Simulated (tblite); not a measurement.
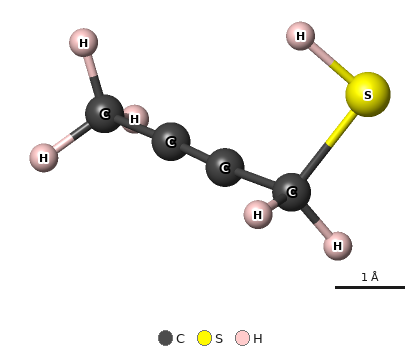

The starting structure (ball-and-stick view, seen at a tilt). Bond lengths as drawn: C–C 1.20 to 1.45 Å, C–H 1.09 Å, C–S 1.85 Å and H–S 1.33 Å.

**Molecular dynamics, with input and output: C₄H₆S**

System: C₄H₆S, SMILES CC#CCS.
Method: GFN2-xTB Langevin dynamics, gas phase (tblite 0.8.0).

It belongs to a series of runs on one base structure; here: H on C replaced by propynyl.

## Input
```
{"job": {"kind": "md", "xc": "GFN2-xTB", "basis": "xTB", "temperature": 600, "steps": 2000, "every": 50}, "charge": 0, "multiplicity": 1}
C     -2.152074     0.697541     0.104191
C     -0.848542     0.088616    -0.033251
C      0.216056    -0.454766    -0.134853
C      1.532858    -1.020014    -0.268011
S      2.757926     0.233957    -0.849349
H     -2.660488     0.713935    -0.859369
H     -2.047903     1.719952     0.466970
H     -2.754754     0.131418     0.814054
H      1.552266    -1.801737    -1.028770
H      1.892101    -1.420319     0.682194
H      2.517980     1.114088     0.120152
```

The first line tells a small driver script what to run in tblite; the rest is the geometry in Å.

Run on 1 CPU thread, shared host.

Launched with:
```bash
OMP_NUM_THREADS=1 python <driver script> task.json out
```

## The program's output
```
t/fs     T/K      E/eV
    0.0   526.4   -402.67519
   25.0   288.6   -402.10174
   50.0   427.6   -402.08241
   75.0   524.2   -402.17969
  100.0   488.9   -401.95024
  125.0   562.2   -402.07826
  150.0   841.3   -401.97147
  175.0   749.2   -401.98785
  200.0   508.9   -401.71335
  225.0   655.3   -402.16179
  250.0   634.4   -402.14576
  275.0   684.0   -402.10534
  300.0   569.5   -401.93950
  325.0   652.4   -402.05355
  350.0   625.7   -401.95033
  375.0   615.2   -402.14304
  400.0   617.2   -402.08299
  425.0   522.6   -401.72562
  450.0   697.1   -402.03045
  475.0   843.1   -401.95318
  500.0   763.9   -401.87446
  525.0   745.3   -401.99052
  550.0   704.1   -402.11574
  575.0   660.5   -401.88924
  600.0   849.1   -402.03173
  625.0   812.6   -402.00316
  650.0   795.1   -401.93692
  675.0   692.4   -402.16743
  700.0   516.1   -401.96872
  725.0   412.4   -401.85444
  750.0   724.5   -402.10766
  775.0   488.7   -401.86532
  800.0   647.5   -402.01364
  825.0   612.6   -401.72435
  850.0   798.0   -401.93046
  875.0   698.5   -401.43667
  900.0   736.5   -401.61060
  925.0   991.9   -401.94493
  950.0   711.1   -401.79409
  975.0   870.4   -402.12936
 1000.0   705.3   -402.01646
```

## Trajectory as extended XYZ (Å, eV, eV/Å), 9 of the 41 frames kept, from step=0 to step=40
```
11
Properties=species:S:1:pos:R:3:forces:R:3 step=0 time_fs=0.0 energy=-402.67519 temperature=526.4
C    -2.1521    0.6975    0.1042   -0.0007  -0.0004   0.0005
C    -0.8485    0.0886   -0.0333    0.0003   0.0038   0.0054
C     0.2161   -0.4548   -0.1349   -0.0009  -0.0004   0.0011
C     1.5329   -1.0200   -0.2680   -0.0037   0.0007   0.0005
S     2.7579    0.2340   -0.8493   -0.0008  -0.0043  -0.0015
H    -2.6605    0.7139   -0.8594    0.0028  -0.0022   0.0004
H    -2.0479    1.7200    0.4670    0.0035  -0.0005  -0.0028
H    -2.7548    0.1314    0.8141   -0.0012  -0.0026  -0.0022
H     1.5523   -1.8017   -1.0288   -0.0006   0.0021  -0.0002
H     1.8921   -1.4203    0.6822    0.0005   0.0019  -0.0035
H     2.5180    1.1141    0.1202    0.0009   0.0020   0.0023
11
Properties=species:S:1:pos:R:3:forces:R:3 step=5 time_fs=125.0 energy=-402.07826 temperature=562.2
C    -2.5631   -0.2954    0.2845   -0.3489  -1.4349   2.0609
C    -1.1412   -0.4785    0.1045    1.1352  -0.5610  -0.7059
C     0.0585   -0.5485   -0.0554   -0.2315  -0.3637  -0.2737
C     1.5010   -0.8623   -0.0923   -1.2058   2.1774  -0.3491
S     2.6996    0.3386   -0.9295   -1.0204  -0.4097  -0.7501
H    -3.1174   -0.0042   -0.5673   -0.2377  -0.0148  -1.0481
H    -2.5709    0.5347    0.9718   -0.5965   0.3499   0.5516
H    -3.1281   -1.2164    0.8077    1.4542   1.7518  -1.1347
H     1.7396   -1.7423   -0.6061    0.0100  -1.4191  -0.1794
H     1.8003   -0.7548    0.9120    0.6809  -0.5042   1.2072
H     2.3064   -0.0712   -2.1805    0.3605   0.4283   0.6210
11
Properties=species:S:1:pos:R:3:forces:R:3 step=10 time_fs=250.0 energy=-402.14576 temperature=634.4
C    -2.3902   -0.8940   -0.3078   -0.7963  -0.7351  -1.6288
C    -0.9948   -0.9949   -0.1892    3.0651   0.7570  -0.2853
C     0.2087   -1.0422   -0.0794    0.0960  -0.4325  -0.5407
C     1.6547   -1.2386   -0.0283    0.2320   0.2701   0.1920
S     2.6357    0.2430   -0.6713    0.1751  -0.4470   0.2964
H    -2.8562    0.0689   -0.5348    0.5514  -0.1989  -0.6267
H    -2.7062   -1.1124    0.6446   -1.3907  -0.7913   2.3561
H    -2.6520   -1.7510   -0.9850   -0.4160   1.0486   0.2809
H     2.1101   -2.0727   -0.6068   -0.9233   0.2916   0.2734
H     1.9682   -1.3142    1.0199   -0.0795  -0.0938  -0.0955
H     3.8217   -0.3080   -0.2771   -0.5138   0.3313  -0.2217
11
Properties=species:S:1:pos:R:3:forces:R:3 step=15 time_fs=375.0 energy=-402.14304 temperature=615.2
C    -2.0953   -1.5643   -0.6161    1.3979   0.3933   2.2472
C    -0.6345   -1.4741   -0.2466   -3.8925  -0.5176  -1.6230
C     0.4834   -1.3039    0.0953   -0.5094  -0.2394   0.2668
C     1.7302   -1.2339    0.6560    3.6188  -0.7926   0.9907
S     2.7941   -0.0597   -0.3236   -0.4360   0.2407  -0.5684
H    -2.3871   -2.3499   -1.3038    0.3192  -0.1724   0.3236
H    -2.4005   -0.6153   -1.0219   -0.1000   0.3491  -0.1819
H    -2.5489   -1.6512    0.4317    0.0429  -0.2169  -1.5688
H     2.3334   -2.1773    0.5911   -0.6548   0.1711  -0.2835
H     1.7916   -1.0348    1.7390   -0.3206   0.6746  -0.4206
H     2.0800   -0.2276   -1.4960    0.5346   0.1100   0.8179
11
Properties=species:S:1:pos:R:3:forces:R:3 step=20 time_fs=500.0 energy=-401.87446 temperature=763.9
C    -1.6239   -1.4143   -0.3725    0.0484   2.5395  -0.9085
C    -0.3075   -1.8820   -0.1017    2.3615  -0.6925   1.4047
C     0.8404   -2.1641    0.2333   -4.0009   1.3801  -1.5196
C     2.1867   -1.9416    0.4550    1.6241   0.7357   2.7386
S     2.9711   -0.2934   -0.1224   -0.9404  -0.4733  -0.4917
H    -2.4724   -2.0214   -0.1662   -0.3076  -0.5362   0.5235
H    -1.5921   -1.2638   -1.4747   -0.4506   0.1829   0.3958
H    -1.7503   -0.3368    0.1175    0.1380  -2.1210  -0.7932
H     2.7787   -2.7706    0.1436    0.8173  -0.3118  -0.4100
H     2.2919   -1.8303    1.6134    0.2051  -0.1946  -1.5818
H     2.0491    0.1398   -1.0548    0.5050  -0.5086   0.6425
11
Properties=species:S:1:pos:R:3:forces:R:3 step=25 time_fs=625.0 energy=-402.00316 temperature=812.6
C    -1.3922   -1.5913    0.2474   -0.8963  -0.8025  -1.1640
C    -0.0237   -1.9875   -0.0931   -0.1665   0.8977  -0.2497
C     1.1662   -1.9060   -0.2773    0.9900  -0.2104  -0.7190
C     2.5885   -1.7682   -0.6902   -2.7406   2.5114   2.4314
S     3.2720   -0.3314    0.5358   -0.8213  -0.4974  -1.4745
H    -1.3474   -1.2762    1.2451   -0.0338   0.5540   1.5829
H    -2.1507   -2.4377    0.2341    0.9989   0.8632  -0.3790
H    -1.7888   -0.7100   -0.3474    0.6577  -1.2098   0.2919
H     2.6191   -1.3760   -1.6651    0.3290   0.3927  -1.0562
H     3.2047   -2.5589   -0.4796    1.2430  -1.7540   0.3926
H     2.5379    0.6948   -0.0216    0.4400  -0.7449   0.3435
11
Properties=species:S:1:pos:R:3:forces:R:3 step=30 time_fs=750.0 energy=-402.10766 temperature=724.5
C    -1.7160   -1.1621    0.5563   -2.2218   0.5963   1.4018
C    -0.4743   -1.3621   -0.0808   -1.7445  -0.0971   1.1534
C     0.6165   -1.6701   -0.4044    2.9992   0.0709  -0.0999
C     2.0109   -1.6858   -0.7348   -0.0519   0.9148  -3.0175
S     3.2486   -0.4536   -0.1014   -0.3618   0.1218   0.3163
H    -1.6088   -0.4835    1.4266    0.3759  -0.0056  -0.4098
H    -2.2929   -2.0000    1.0378    0.9507   0.0975  -0.9674
H    -2.3934   -0.6521   -0.1241   -0.2490  -0.0233  -0.1616
H     2.0451   -1.5394   -1.9077    0.2734  -0.5433   1.8333
H     2.4959   -2.5793   -0.4275    0.2257  -0.9151   0.0031
H     2.8053    0.7040   -0.6057   -0.1959  -0.2170  -0.0519
11
Properties=species:S:1:pos:R:3:forces:R:3 step=35 time_fs=875.0 energy=-401.43667 temperature=698.5
C    -1.9901   -0.7866   -0.2692   -2.2248   2.8671   2.2267
C    -0.7600   -1.2900   -0.6752    1.1867   1.1116   0.6733
C     0.4406   -1.2827   -0.5994   -0.3821   0.4014  -0.4949
C     1.7418   -1.7051   -0.8797    2.2676  -0.8312   2.1620
S     3.2313   -0.4098   -0.6511   -2.0513  -1.1174  -0.8351
H    -2.1770    0.3706    0.0241    1.3423  -1.9956  -0.9885
H    -2.4277   -1.2296    0.6015    0.3627  -0.8247   1.0643
H    -2.7224   -0.9843   -0.9533   -1.8831  -0.3308  -2.4228
H     1.7729   -2.2517   -1.7853    0.5815   0.0462  -1.2274
H     1.9503   -2.4665   -0.0825    0.4295   0.5106  -0.3537
H     2.6731    0.2922   -1.6477    0.3709   0.1629   0.1961
11
Properties=species:S:1:pos:R:3:forces:R:3 step=40 time_fs=1000.0 energy=-402.01646 temperature=705.3
C    -1.9356   -0.0074   -0.4476    1.1324   2.2188  -0.4335
C    -0.8838   -1.0003   -0.2644   -1.7968   1.5957  -0.9525
C     0.1723   -1.5257   -0.1221    1.7637  -0.1919  -0.2839
C     1.5539   -1.9306   -0.1444   -0.4582   0.2121  -1.4464
S     2.7297   -0.7747   -1.1201   -0.2015   0.1369   0.6441
H    -2.1844    0.4138   -1.4711    0.5875  -1.3901   0.6264
H    -1.5101    0.9367    0.0215   -0.4083  -0.8885  -0.0411
H    -2.8482   -0.2056    0.0319   -1.0471  -0.5805   0.6411
H     1.6588   -2.8402   -0.7270    0.1866  -0.4266   0.5483
H     1.9426   -1.8795    0.8455    0.5966  -0.3839   0.4803
H     2.3063   -0.7981   -2.3871   -0.3548  -0.3021   0.2172
```

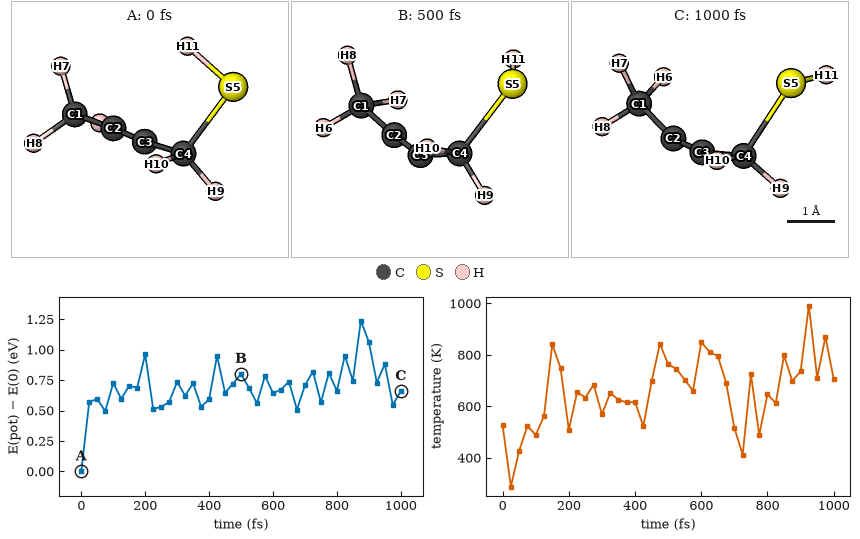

Frames of the molecular dynamics (ball-and-stick, seen at a tilt) above the curves, on which the letters mark them. The trajectory kept here has 41 frames over 1000 fs. The temperature starts at 526 K, ranges from 289 to 992 K and averages 711 K over the second half. The potential energy ends 0.659 eV above its first value. After an unweighted best fit of the last frame on the first, the root-mean-square displacement is 0.67 Å, and H11 has moved furthest (1.46 Å).

## Results in brief

| quantity | value |
| --- | --- |
| outcome | finished |
| mean temperature over the second half | 711 K |
| trajectory | 41 frames kept, 1000 fs |
| wall time | 21 s |
| peak memory | 0.18 GiB |

Hardware used: one thread of Intel Xeon at 2.5 GHz. The machine was shared with other jobs.
